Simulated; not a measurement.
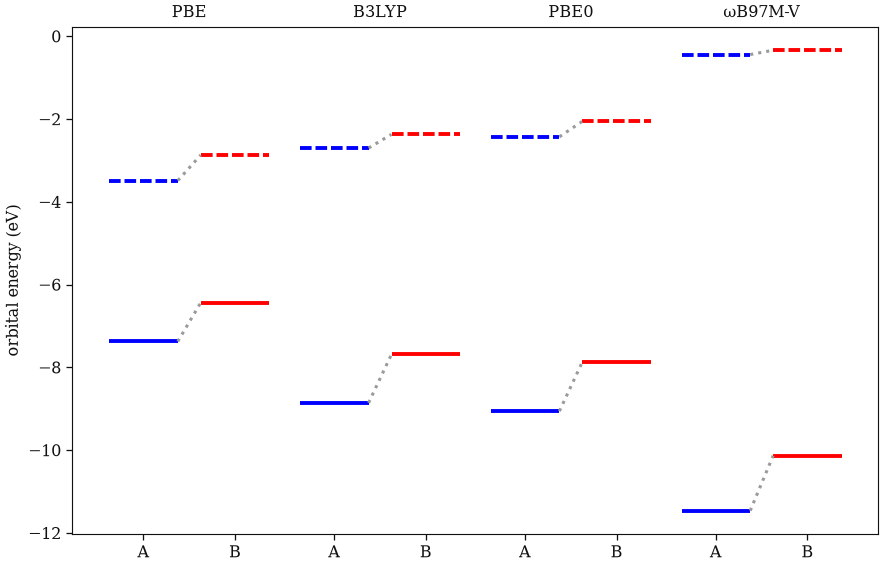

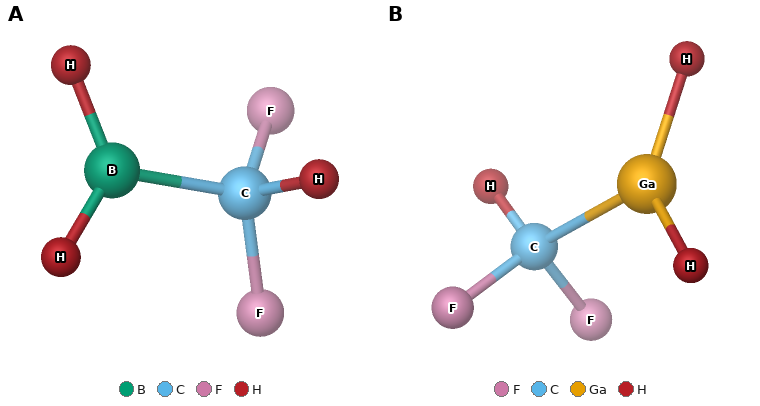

One change: A, CH₃BF₂ (SMILES BC(F)F), becomes B, CH₃F₂Ga (SMILES F[CH](F)[GaH2]). BH₂ on C is replaced by GaH₂. HOMO (solid) and LUMO (dashed) computed in def2-TZVPP at PBE0-D4/def2-TZVP geometries, both minima by their frequencies, gas phase.

> What does the change do to HOMO and LUMO?

PBE: the HOMO rises by 0.94 eV, the LUMO rises by 0.62 eV, and the separation goes from 3.89 to 3.57 eV. B3LYP: the HOMO rises by 1.17 eV, the LUMO rises by 0.33 eV, and the separation goes from 6.16 to 5.32 eV. PBE0: the HOMO rises by 1.19 eV, the LUMO rises by 0.37 eV, and the separation goes from 6.63 to 5.82 eV. ωB97M-V: the HOMO rises by 1.33 eV, the LUMO rises by 0.11 eV, and the separation goes from 11.02 to 9.80 eV.

> Do the functionals agree on the effect?

They agree on the direction for both levels; the HOMO shift lies between 0.94 and 1.33 eV and the LUMO shift between 0.11 and 0.62 eV, while the separations themselves differ by up to 7.1 eV between functionals.
